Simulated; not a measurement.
FGaH$_{4}$O

```
atom    x (Å)    y (Å)    z (Å)
  Ga  -0.7593  -0.4714  -0.3098
   F  -0.1264  -0.9610   1.3450
   H  -0.5174  -1.5778  -1.3951
   H  -1.8208   0.6896  -0.2039
   H   1.1496   0.1628   0.7195
   O   1.1116   0.6060  -0.1754
   H   0.9628   1.5518   0.0198
```

Method: RKS PBE-D4/def2-SVP.

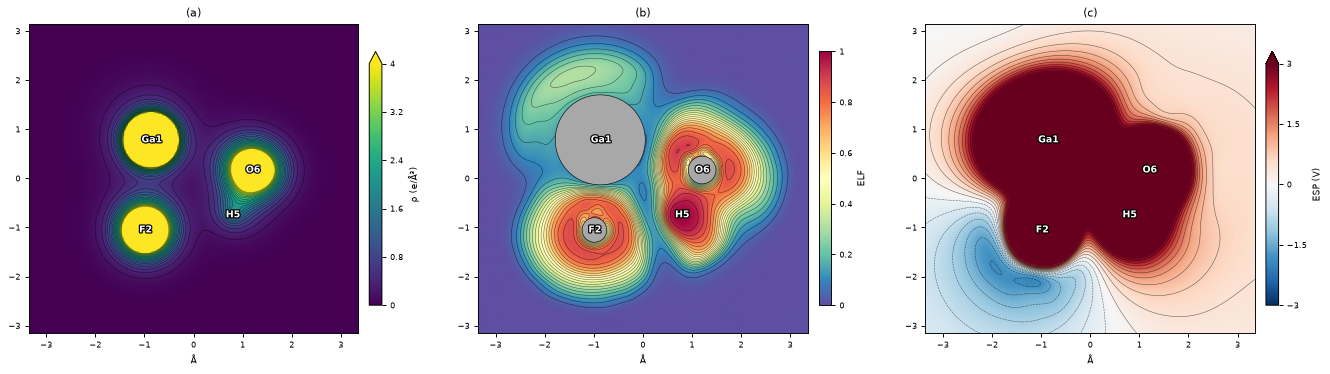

Figure 1. (a) electron density; (b) electron localisation function; (c) electrostatic potential on the plane of atoms F2, Ga1 and O6. Grey discs cover the atomic cores in the ELF map.

> Interpret the plot.

The plane passes through Ga, F, H and O nuclei. Ga–F (1.84 Å): the density is about 0.69 e/Å³ at the midpoint; the ELF peaks at about 0.80 in the valence shell of F, 0.6 Å from its nucleus, and is about 0.15 at the midpoint. Ga–O (2.16 Å): the density is about 0.37 e/Å³ at the midpoint; the ELF peaks at about 0.90 in the valence shell of O, 0.6 Å from its nucleus, and is about 0.20 at the midpoint. O–H (1.00 Å): ρ is about 3.5 e/Å³ halfway; the ELF climbs to about 1 towards the hydrogen, as it does in any bond to H: a covalent bond by its length. The ELF also peaks beside F2, away from the bonds: lone-pair regions. In this plane, outside the dense part of the molecule, the potential is most negative (−2.0 V) near F2.

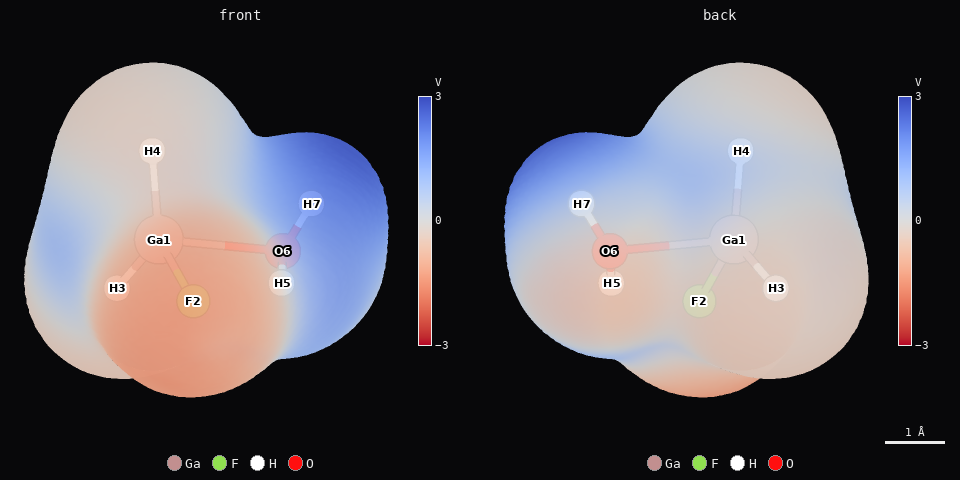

Figure 2. The electrostatic potential painted on the density surface at 0.001 e/bohr³, seen from the front and from behind; red is negative and blue positive.

> Describe the electrostatic potential map.

The most negative region (about −1.4 V, or −32 kcal/mol for a unit charge) lies over F2, the most positive (about +2.6 V, or +60 kcal/mol for a unit charge) over H7.

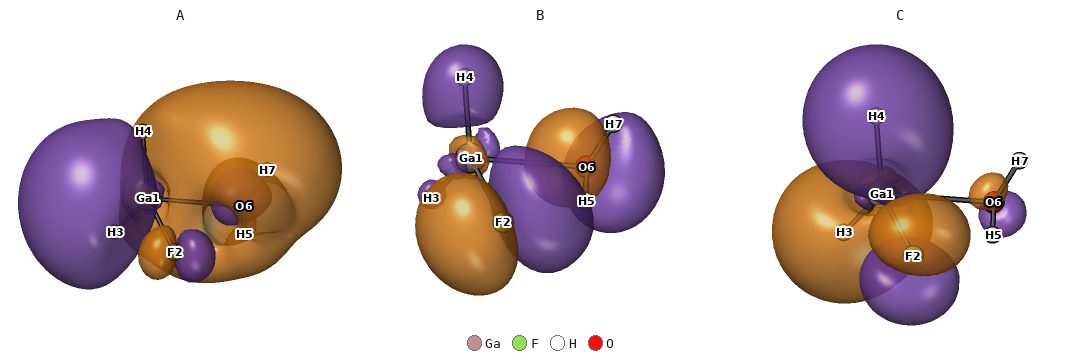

Figure 3. Three frontier orbitals at ±0.06 Å⁻³ᐟ² (orange and purple are the two phases), in no order.

> Which picture is the HOMO−1, the HOMO and the LUMO?

B is the HOMO−1 (−7.85 eV). It lies mainly on F2 (about 65 %) and O6 (about 20 %); largely a lone pair of F2. C is the HOMO (−6.89 eV). By Hirshfeld shares it lies mainly on F2 (about 25 %), Ga1 (about 25 %), H4 (about 25 %) and H3 (about 20 %). A is the LUMO (−0.91 eV). Its weight (Hirshfeld) is mainly on Ga1 (about 55 %), H7 (about 15 %) and O6 (about 15 %).

> What is the HOMO–LUMO gap?

5.98 eV between the orbital energies.

Time and hardware: the PBE-D4/def2-SVP relaxation behind this (7 atoms in its input) took 6.3 s of wall time on 2 threads of AMD EPYC 9R14 (Zen 4), with a peak memory of 0.16 GiB. Launch command: `dft run input.yaml --threads 2 --pin off --max-ram 3072MiB --backend cpu --events-out ev --progress --plain --runs-dir out`. The host was shared, and the program was a development build.
